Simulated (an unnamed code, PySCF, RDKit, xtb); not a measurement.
**GeSiNHF2: a search for the lowest isomer**

Only the formula GeSiNHF2 is given. Aim: find the structure of lowest free energy at 298.15 K, then its properties.

Plan: many cheap relaxations first (GFN2-xTB), then density-functional screening, relaxation at PBE0-D3(BJ)/def2-SVP, vibrations and a final energy. The numbers are computed, not measured.

7 further runs of the same task are left out: 7 set aside as unsound or not needed.

## 1. Possible bonding patterns

All bonding patterns within simple valence rules are listed by program: one Lewis structure each, at most two rings and one unusual centre or charged pair. O–O, O–halogen and N–halogen bonds and N–N–N chains are not drawn. That gives 31 candidates.

c005 F[Si]1=[Ge]([F])[NH]1; c054 F[Si-](F)[N+]#[GeH]; c061 [F][GeH]([F])[N]=[Si] (triplet); c101 [N]#[Ge-]([F])[SiH+]F; c143 F[Si]1(F)[NH+]=[Ge-]1; c182 N=[Si]=[Ge]([F])[F]; c209 [F][Ge]([F])=[N][SiH]; c210 F[SiH](F)[N+]#[Ge-]; c258 F[Si]1(F)[N]=[GeH]1; c259 [F][Ge]1([F])[NH][Si]1; c260 [N]#[Ge][SiH](F)F; c289 N#[Si-](F)[GeH+][F]; c323 [NH]=[Ge]=[Si](F)F; c329 F[Si]/[N]=[GeH]/[F] (triplet); c336 N#[Si][GeH]([F])[F]; c385 F[Si@@H]1[N]=[Ge]1[F]; c399 F[Si]/[N]=[GeH]\[F]; c420 F[Si]1=[N][Ge@@H]1[F]; c425 F[Si]/[N]=[GeH]\[F] (triplet); c613 [F][Ge]1([F])[NH][Si]1 (triplet); c650 [N]#[GeH-][Si+](F)F; c671 [F][Ge]1([F])[N]=[SiH]1; c673 [F][GeH]([F])[N]=[Si]; c789 F[Si]/[N]=[GeH]/[F]; c794 N=[Si](F)[Ge][F] (triplet); c893 N=[Si](F)[Ge][F]; c909 [F][Ge]([F])=[N][SiH] (triplet); c939 N#[SiH-][Ge+]([F])[F]; c966 [NH]=[Ge]([F])[Si]F; c971 [NH]=[Ge]([F])[Si]F (triplet); c988 F[SiH-][N+]#[Ge][F].

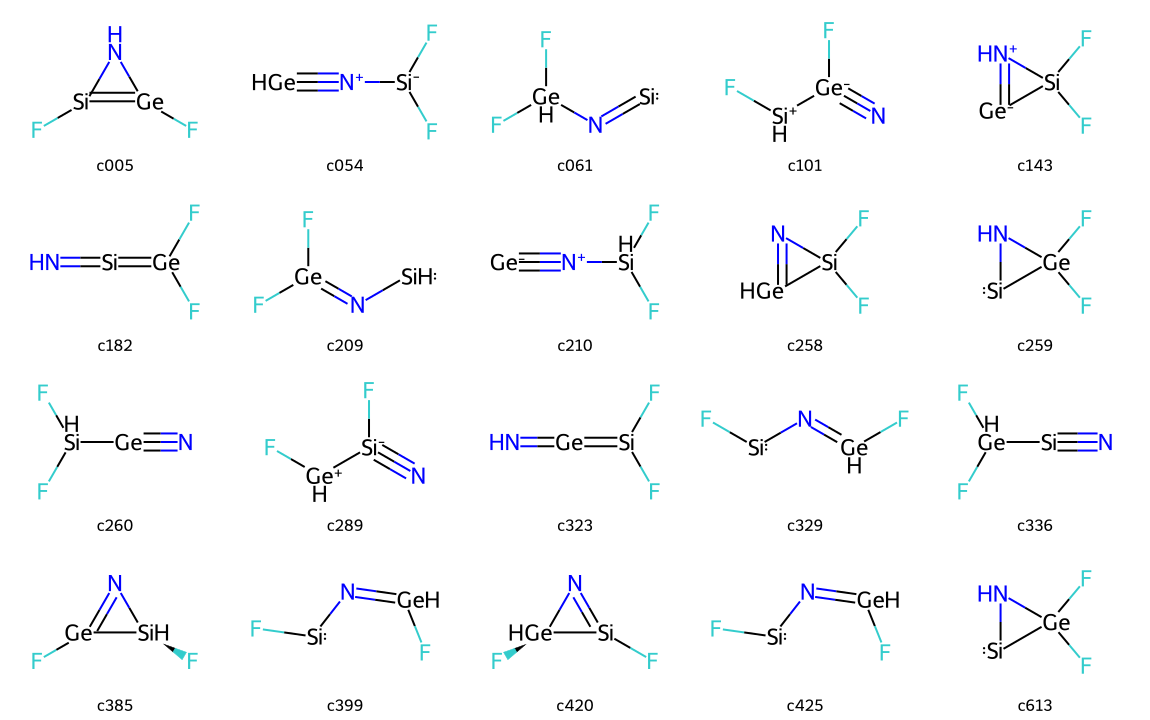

Structural formulas of the candidates (the first 20).

Candidates are built by distance geometry, with a force field where one applies, in up to four conformers (letters a to d). 4 starts with atoms placed at random are added, to find patterns that the rules miss.

## 2. Cheap relaxation of all starts

All 56 starts are relaxed the same way. One of them, c971b (enumerated, embedded by distance geometry and UFF), in full:

File start.xyz:

```xyz
6
c971b
F      1.908904     0.899158     1.292870
F      3.695227     3.538553    -0.158167
Ge     3.219023     1.021411    -0.172793
N      3.601434     0.844172    -2.440888
Si     3.693648     2.367701     1.230472
H      2.470223     1.217753    -1.759611
```

On the command line:

```
xtb start.xyz --gfn 2 --opt --uhf 2
```

Log (excerpt; [...] marks lines left out):

```text
* xtb version 6.7.1
[...]
          :  # basis functions                  33          :
[...]
          :  # electrons                        28          :
[...]
          :  Hamiltonian                  GFN2-xTB          :
[...]
          :  net charge                          0          :
          :  unpaired electrons                  2          :
[...]
   *** convergence criteria satisfied after 32 iterations ***
[...]
   *** GEOMETRY OPTIMIZATION CONVERGED AFTER 91 ITERATIONS ***
[...]
   *** convergence criteria satisfied after 3 iterations ***
[...]
         ::                     SUMMARY                     ::
         :::::::::::::::::::::::::::::::::::::::::::::::::::::
         :: total energy             -16.612260270274 Eh    ::
         :: gradient norm              0.000355559665 Eh/a0 ::
         :: HOMO-LUMO gap              2.064933262818 eV    ::
         ::.................................................::
         :: SCC energy               -16.661352250586 Eh    ::
         :: -> isotropic ES            0.030431897370 Eh    ::
         :: -> anisotropic ES         -0.000570977949 Eh    ::
         :: -> anisotropic XC         -0.000001583752 Eh    ::
         :: -> dispersion             -0.004239350141 Eh    ::
         :: repulsion energy           0.049091980311 Eh    ::
         :: add. restraining           0.000000000000 Eh    ::
         :: total charge              -0.000000000000 e     ::
         :::::::::::::::::::::::::::::::::::::::::::::::::::::
[...]
        15        1.0000           -0.2966136              -8.0713 (HOMO)
        16                         -0.2207287              -6.0063 (LUMO)
[...]
          | TOTAL ENERGY              -16.612260270274 Eh   |
          | GRADIENT NORM               0.000355559665 Eh/α |
          | HOMO-LUMO GAP               2.064933262818 eV   |
           -------------------------------------------------
[...]
```

## 3. The minima found

56 of the 56 relaxations converged; 24 ended on a minimum already found. 32 distinct structures remain, the lowest 22 here:

| label | start | SMILES after | spin | energy (kcal/mol) | note |
| --- | --- | --- | --- | --- | --- |
| c210a | drawn | [F][SiH]([F])[N][Ge] ‡ | singlet | 0.0 |  |
| c289b | drawn | [F][SiH][N][Ge][F] ‡ | singlet | 7.4 | bonds changed |
| c153 | random | [F][Si][NH][Ge][F] ‡ | singlet | 12.2 |  |
| c005a | drawn | [F][Si][NH][Ge][F] ‡ | singlet | 13.6 | bonds changed |
| c873 | random and drawn | [F][Ge][F].[NH][Si] ‡ | singlet | 16.7 | loosely bound |
| c182a | drawn | [NH][Si][Ge]([F])[F] ‡ | singlet | 19.2 |  |
| c893a | drawn | [NH][Si][Ge]([F])[F] ‡ | singlet | 19.4 | bonds changed |
| c671a | drawn | [F][Ge][F].[N][SiH] ‡ | singlet | 31.4 | fell apart |
| c143a | drawn | [F][Si]1([F])[NH][Ge]1 ‡ | singlet | 32.5 |  |
| c054a | drawn | [F][Si]([F])[N][GeH] ‡ | singlet | 35.3 |  |
| c939b | drawn | [F][Ge][F].[N][SiH] ‡ | singlet | 35.7 | fell apart |
| c966a | drawn | [NH][Ge][Si]([F])[F] ‡ | singlet | 37.6 | bonds changed |
| c673a | drawn | [F][GeH]([F])[N]=[Si] | singlet | 56.1 |  |
| c938 | random | [FH].[F][Ge][N][Si] ‡ | singlet | 58.6 | fell apart |
| c420a | drawn | [F][GeH].[N][Si][F] ‡ | singlet | 70.6 | fell apart |
| c289a | drawn | [F][GeH].[N][Si][F] ‡ | singlet | 70.9 | fell apart |
| c260a | drawn | [N]#[Ge][SiH](F)F | singlet | 71.9 |  |
| c789a | drawn | F[Si]/[N]=[GeH]/[F] | singlet | 74.3 |  |
| c399c | drawn | F[Si]/[N]=[GeH]\[F] | singlet | 74.4 |  |
| c971b | drawn | [F][Si]1[NH][Ge]1[F] ‡ | triplet | 75.4 | bonds changed |
| c794c | drawn | N=[Si](F)[Ge][F] | triplet | 77.5 |  |
| c336a | drawn | N#[Si][GeH]([F])[F] | singlet | 78.3 |  |

‡ marks the bonded skeleton alone, with all bonds drawn single: no Lewis structure was assigned that passes a check against the bond lengths.

GFN2-xTB has no spin polarisation, so it can't rank spin states and is rough for open shells.

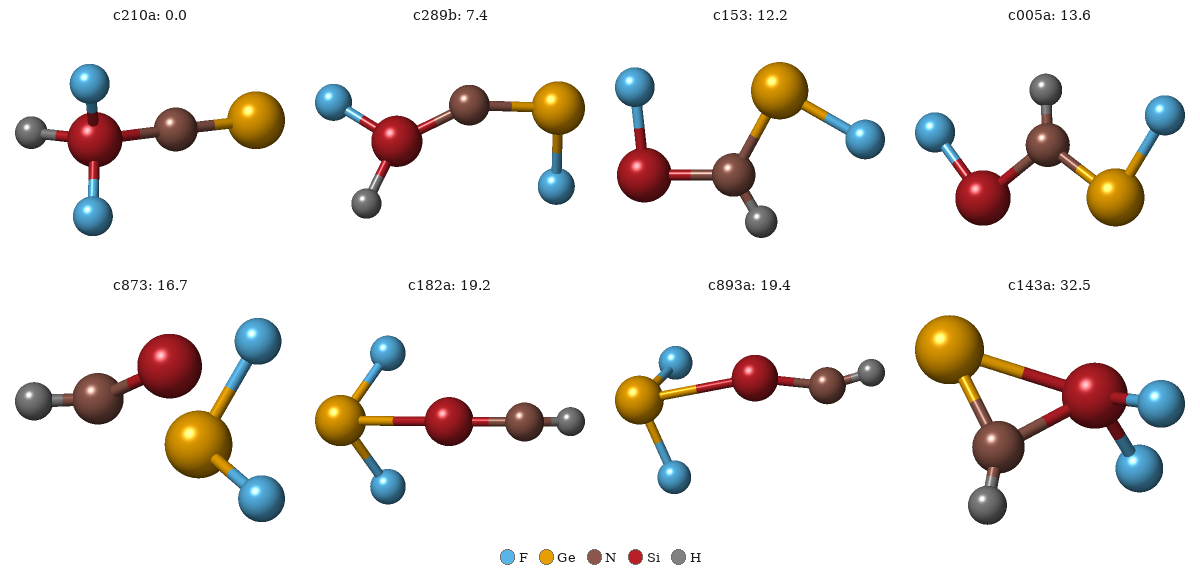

The 8 lowest minima that did not fall apart, with their GFN2-xTB energies in kcal/mol.

## 4. Second filter: single points

A choice of the minima (the low ones first, few conformers of a pattern, up to a cap) and the lowest that fell apart get a single point at r2SCAN-D4/def2-SVP on the tight-binding geometry, and one at HF/STO-3G for comparison. The lowest singlets are also tried as triplets at the same geometry (label ending in t). The first, c210a:

File input.yaml:

```yaml
crystal:
  periodic: [false, false, false]
  atoms:
    - symbol: F
      position_ang: [-1.709099, -0.901714, -2.275050]
    - symbol: F
      position_ang: [-2.603667, -1.277986, 0.013569]
    - symbol: Ge
      position_ang: [1.462431, -2.136480, 0.112459]
    - symbol: N
      position_ang: [-0.075050, -2.093471, -0.481865]
    - symbol: Si
      position_ang: [-1.663903, -1.964129, -1.082104]
    - symbol: H
      position_ang: [-2.265339, -3.197771, -1.519758]
basis:
  gaussian:
    orbitals: def2-SVP
magnetization:
  spin_polarized: false
hamiltonian:
  xc: {name: r2SCAN}
  dispersion: d4
scf:
  lower_state_search: off
output: {orbitals: {seedname: orbitals}}
```

On the command line:

```
dft run input.yaml --threads 1 --pin off --max-ram 2610MiB --events-out events.jsonl --progress --plain --runs-dir runs
```

Log (excerpt; [...] marks lines left out):

```text
Warning: RAYON_NUM_THREADS=1 ignored (pool sized by the plan → 1); use --threads N
Functional definition: r2SCAN
  name "r2SCAN"
[...]
1073 factors; their error is unknown
[...]
mean field -71320.69221541 eV, -2620.9870960148 hartree, gradient 1.6e-6 eV, S^2 0.000000; 0 other end points of the search recorded, 0 dependent functions left out
reference -71320.69222445 eV, -2620.9870963469 hartree; 36, 36 occupied and 61, 61 virtual orbitals, 1073 factors
Total energy: -71320.73063301 eV, -2620.9885078356 hartree
Checks for a lower state left out: stability, starts, cluster_reference, orbital_swaps, neighbouring_geometries, increment
```

It took 1.4 s on 1 thread of Intel Xeon 6975P-C (Granite Rapids), shared host.

Relative energies in kcal/mol, each column from its lowest structure that stays in one piece:

| label | SMILES | spin | GFN2-xTB | HF/STO-3G | r2SCAN-D4/def2-SVP |
| --- | --- | --- | --- | --- | --- |
| c210a | [F][SiH]([F])[N][Ge] ‡ | singlet | 0.0 | 0.0 | 0.0 |
| c153 | [F][Si][NH][Ge][F] ‡ | singlet | 12.2 | 20.6 | 28.0 |
| c005a | [F][Si][NH][Ge][F] ‡ | singlet | 13.6 | 19.9 | 30.2 |
| c289b | [F][SiH][N][Ge][F] ‡ | singlet | 7.4 | 77.7 | 46.9 |
| c873 | [F][Ge][F].[NH][Si] ‡ | singlet | 16.7 | 87.1 | 61.5 |
| c893a | [NH][Si][Ge]([F])[F] ‡ | singlet | 19.4 | 107.0 | 74.6 |
| c182a | [NH][Si][Ge]([F])[F] ‡ | singlet | 19.2 | 108.9 | 74.7 |
| c153t | [F][Si][NH][Ge][F] ‡ | triplet | – | – | 86.1 |
| c210at | [F][SiH]([F])[N][Ge] ‡ | triplet | – | – | 89.0 |
| c671a | [F][Ge][F].[N][SiH] ‡ | singlet | 31.4 | 169.0 | 121.2 |

‡ marks the bonded skeleton alone, with all bonds drawn single: no Lewis structure was assigned that passes a check against the bond lengths.

## 5. A second chance for lost patterns

Some ordinary bonding patterns rearranged or fell apart under GFN2-xTB. Their starts are relaxed at r2SCAN-D4/def2-SVP instead (label ending in r). The first, c671ar:

File input.yaml:

```yaml
basis:
  gaussian: {orbitals: def2-SVP}
crystal:
  periodic: [false, false, false]
  atoms:
    - {symbol: F, position_ang: [-0.483280, -0.117171, 0.242919]}
    - {symbol: F, position_ang: [-2.976339, -1.811821, 0.424255]}
    - {symbol: Ge, position_ang: [-1.415427, -1.487504, -0.313297]}
    - {symbol: N, position_ang: [-1.592677, -1.450763, -2.204598]}
    - {symbol: Si, position_ang: [-0.627159, -2.730268, -1.579097]}
    - {symbol: H, position_ang: [0.170810, -3.962823, -1.819469]}
hamiltonian: {xc: {name: r2SCAN}, dispersion: d4}
magnetization: {spin_polarized: false}
output: {orbitals: {seedname: orbitals}}
scf: {lower_state_search: "off"}
relax: {f_tol: 0.01}
```

On the command line:

```
dft run input.yaml --threads 1 --pin off --max-ram 2610MiB --events-out events.jsonl --progress --plain --runs-dir runs
```

Log (excerpt; [...] marks lines left out):

```text
Warning: RAYON_NUM_THREADS=1 ignored (pool sized by the plan → 1); use --threads N
[...]
[... 2 set-up lines as earlier in the session ...]
[...]
1073 factors; their error is unknown
[...]
mean field -71314.93969064 eV, -2620.7756946289 hartree, gradient 3.5e-6 eV, S^2 0.000000; 0 other end points of the search recorded, 0 dependent functions left out
[...]
reference -71314.93969931 eV, -2620.7756949475 hartree; 36, 36 occupied and 61, 61 virtual orbitals, 1073 factors
[...]
Atom 2 at    -1.494049    -1.372238    -0.309258 Å, force    -0.001639     0.000326    -0.004963 eV/Å
Atom 3 at    -1.390424    -1.714215    -2.105187 Å, force     0.003133    -0.003098     0.005822 eV/Å
Atom 4 at    -0.467761    -2.988207    -1.468365 Å, force    -0.001847     0.003254    -0.004935 eV/Å
Atom 5 at     0.193593    -4.039243    -2.320610 Å, force     0.000185    -0.001051     0.001245 eV/Å
Dipole moment:     0.403236    -0.593572    -0.066981 e Å
Checks for a lower state left out: stability, starts, cluster_reference, orbital_swaps, neighbouring_geometries, increment
```

It took 32 s on 1 thread of Intel Xeon 6975P-C (Granite Rapids), shared host.

Energies at r2SCAN-D4/def2-SVP after that relaxation, from the lowest structure of the screen (which was not relaxed at this level):

| label | SMILES | spin | energy (kcal/mol) |
| --- | --- | --- | --- |
| c671ar | [F][Ge]1([F])[N]=[SiH]1 | singlet | 101.0 |

## 6. Relaxing the best candidates

3 candidates are relaxed at PBE0-D3(BJ)/def2-SVP (chosen among the lowest in one piece). The first, c210a:

File input.yaml:

```yaml
crystal:
  periodic: [false, false, false]
  atoms:
    - {symbol: F, position_ang: [-1.709099, -0.901714, -2.275050]}
    - {symbol: F, position_ang: [-2.603667, -1.277986, 0.013569]}
    - {symbol: Ge, position_ang: [1.462431, -2.136480, 0.112459]}
    - {symbol: "N", position_ang: [-0.075050, -2.093471, -0.481865]}
    - {symbol: Si, position_ang: [-1.663903, -1.964129, -1.082104]}
    - {symbol: H, position_ang: [-2.265339, -3.197771, -1.519758]}
basis:
  gaussian: {orbitals: def2-SVP}
total_charge: 0
hamiltonian: {xc: pbe0, dispersion: d3bj}
scf: {lower_state_search: off}
relax: {f_tol: 0.003}
```

On the command line:

```
dft run input.yaml --threads 1 --pin off --max-ram 2610MiB --events-out events.jsonl --progress --plain --runs-dir runs
```

Log (excerpt; [...] marks lines left out):

```text
Warning: RAYON_NUM_THREADS=1 ignored (pool sized by the plan → 1); use --threads N
[...]
Functional definition: PBE0
  name "PBE0"
[...]
990 factors; integrals over basis functions are off by at most 3.7e-4 eV
[...]
mean field -71307.20775349 eV, -2620.4915511795 hartree, gradient 3.5e-6 eV, S^2 0.000000; 0 other end points of the search recorded, 0 dependent functions left out
[...]
Atom 2 at     1.470132    -2.172190     0.109432 Å, force     0.001002    -0.000261     0.000349 eV/Å
Atom 3 at    -0.081792    -2.064802    -0.479767 Å, force    -0.001572     0.000851    -0.000473 eV/Å
Atom 4 at    -1.659190    -1.927758    -1.074054 Å, force    -0.000164     0.000517     0.000022 eV/Å
Atom 5 at    -2.244181    -3.209847    -1.513547 Å, force    -0.000292    -0.001356    -0.000335 eV/Å
Dipole moment:     0.698646    -0.319011     0.220756 e Å
Checks for a lower state left out: stability, starts, cluster_reference, orbital_swaps, neighbouring_geometries, increment
```

Wall time 20 s (1 thread of Intel Xeon 6975P-C (Granite Rapids), shared host).

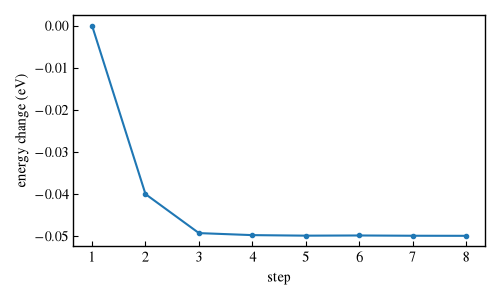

Energy along the run, all evaluated steps.

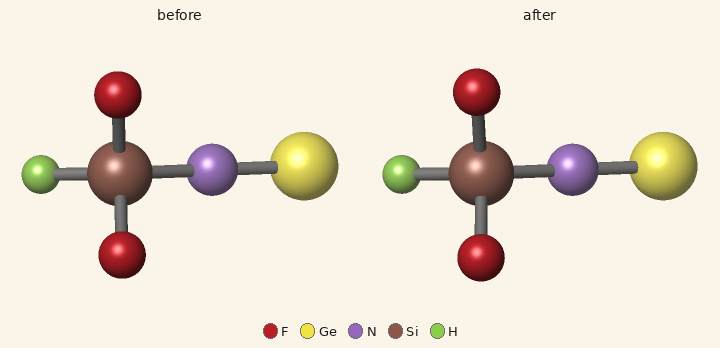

Before and after, at one scale.

After the run. Bond lengths: Ge3–N4 1.663 Å, F1–Si5 1.614 Å, F2–Si5 1.614 Å, N4–Si5 1.691 Å, Si5–H6 1.476 Å. Angles: Ge3–N4–Si5 179.0°, F1–Si5–F2 105.6°, F1–Si5–N4 110.5°, F2–Si5–N4 110.5°, F1–Si5–H6 108.0°, F2–Si5–H6 108.0°, N4–Si5–H6 113.8°.

## 7. Ranking at PBE0-D3(BJ)/def2-SVP

| label | spin | r2SCAN-D4/def2-SVP (kcal/mol) | PBE0-D3(BJ)/def2-SVP, relaxed (kcal/mol) | time |
| --- | --- | --- | --- | --- |
| c210a | singlet | 0.0 | 0.0 | 20 s |
| c153 | singlet | 28.0 | 22.4 | 21 s |
| c005a | singlet | 30.2 | 23.7 | 23 s |

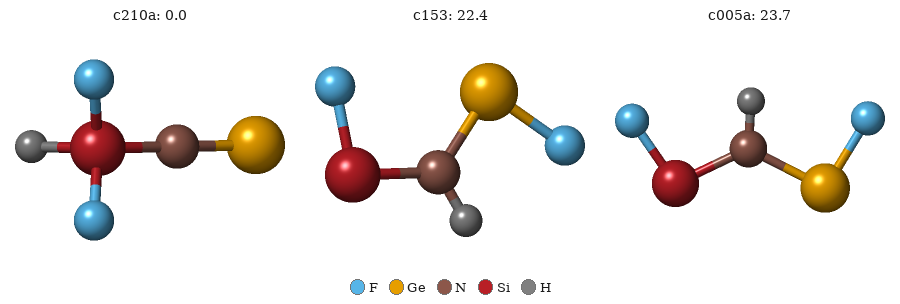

The relaxed structures, with energies at PBE0-D3(BJ)/def2-SVP in kcal/mol.

## 8. Are they minima? Harmonic frequencies

The lowest few in one piece go on as finalists. Harmonic vibrations at PBE0-D3(BJ)/def2-SVP test each finalist and give the zero-point energy and the thermal terms. The first, c210a:

File input.yaml:

```yaml
crystal:
  periodic: [false, false, false]
  atoms:
    - {symbol: F, position_ang: [-1.706818, -0.903860, -2.321400]}
    - {symbol: F, position_ang: [-2.632778, -1.293094, 0.046586]}
    - {symbol: Ge, position_ang: [1.470132, -2.172190, 0.109432]}
    - {symbol: N, position_ang: [-0.081792, -2.064802, -0.479767]}
    - {symbol: Si, position_ang: [-1.659190, -1.927758, -1.074054]}
    - {symbol: H, position_ang: [-2.244181, -3.209847, -1.513547]}
basis:
  gaussian:
    orbitals: def2-SVP
hamiltonian:
  xc: {name: PBE0}
  dispersion: d3bj
scf:
  lower_state_search: off
phonons: {}
```

On the command line:

```
dft run input.yaml --threads 1 --pin off --max-ram 2610MiB --events-out events.jsonl --progress --plain --runs-dir runs
```

Log (excerpt; [...] marks lines left out):

```text
Warning: RAYON_NUM_THREADS=1 ignored (pool sized by the plan → 1); use --threads N
[... 2 set-up lines as earlier in the session ...]
[...]
990 factors; integrals over basis functions are off by at most 4.5e-4 eV
[...]
mean field -71307.25812422 eV, -2620.4934022696 hartree, gradient 5.4e-6 eV, S^2 0.000000; 0 other end points of the search recorded, 0 dependent functions left out
[...]
Atom 4 at    -1.659190    -1.927758    -1.074054 Å, force    -0.000198     0.000497     0.000004 eV/Å
Atom 5 at    -2.244181    -3.209847    -1.513547 Å, force    -0.000288    -0.001348    -0.000334 eV/Å
Dipole moment:     0.698649    -0.319010     0.220757 e Å
Vibrations: 77.31 97.53 269.78 320.87 386.90 519.73 836.26 837.12 900.01 969.44 1305.45 2328.70 cm⁻¹, zero-point energy 0.548575 eV
Checks for a lower state left out: stability, starts, cluster_reference, orbital_swaps, neighbouring_geometries, increment
```

Run time: 37 s. Hardware: 1 thread of Intel Xeon 6975P-C (Granite Rapids), shared host.

## 9. Zero-point energy and free-energy terms

At 298.15 K and 1 atm, ideal gas, rigid rotor and harmonic oscillator:

| label | SMILES | spin | point group | lowest mode (cm⁻¹) | zero-point (kcal/mol) | G − E (kcal/mol) |
| --- | --- | --- | --- | --- | --- | --- |
| c210a | [F][SiH]([F])[N][Ge] ‡ | singlet | Cs | 77 | 12.7 | -7.4 |
| c153 | [F][Si][NH][Ge][F] ‡ | singlet | Cs | 69 | 13.1 | -7.3 |
| c005a | [F][Si][NH][Ge][F] ‡ | singlet | Cs | 97 | 13.0 | -7.5 |

‡ marks the bonded skeleton alone, with all bonds drawn single: no Lewis structure was assigned that passes a check against the bond lengths.

## 10. The final energy

Single points at CCSD(T)/def2-SVP + MP2/def2-TZVPP - MP2/def2-SVP on the refined geometries decide the order.

c210a, CCSD(T)/def2-SVP:

File input.yaml:

```yaml
basis:
  gaussian:
    orbitals: def2-SVP
crystal:
  periodic: [false, false, false]
  atoms:
    - {symbol: F, position_ang: [-1.706818, -0.903860, -2.321400]}
    - {symbol: F, position_ang: [-2.632778, -1.293094, 0.046586]}
    - {symbol: Ge, position_ang: [1.470132, -2.172190, 0.109432]}
    - {symbol: "N", position_ang: [-0.081792, -2.064802, -0.479767]}
    - {symbol: Si, position_ang: [-1.659190, -1.927758, -1.074054]}
    - {symbol: H, position_ang: [-2.244181, -3.209847, -1.513547]}
correlation:
  method: ccsd_t
  frozen_orbitals: {H: 0, Ge: 9, "N": 1, Si: 5, F: 1}
```

On the command line:

```
dft run input.yaml --threads 1 --pin off --max-ram 2610MiB --events-out events.jsonl --progress --plain --runs-dir runs
```

Log (excerpt; [...] marks lines left out):

```text
Warning: RAYON_NUM_THREADS=1 ignored (pool sized by the plan → 1); use --threads N
Functional definition: HF
  name "HF"
[...]
929 factors; integrals over basis functions are off by at most 1.2e-3 eV
[...]
mean field -71234.03245696 eV, -2617.8024086320 hartree, gradient 6.5e-6 eV, S^2 0.000000; 0 other end points of the search recorded, 0 dependent functions left out
17 core orbitals not correlated: weight in the atoms' cores, before any rotation towards them, 1.000 or more for the frozen orbitals, at most 0.000 for the correlated occupied ones
reference -71234.03245696 eV, -2617.8024086320 hartree; 19, 19 occupied and 61, 61 virtual orbitals, 929 factors
second order -22.62142099 eV of doubles, -0.00000000 eV of singles
cycle   1  -21.96846731 eV  change    6.5e-1 eV  update   1.5e-1
[...]
cycle   9  -22.80363483 eV  change    1.3e-5 eV  update   4.4e-5
perturbative correction -0.65668060 eV, -0.0241325669 hartree
Total energy: -71257.49277239 eV, -2618.6645593219 hartree
```

It took 5.1 s on 1 thread of Intel Xeon 6975P-C (Granite Rapids), shared host.

[end of part 1 of 2]
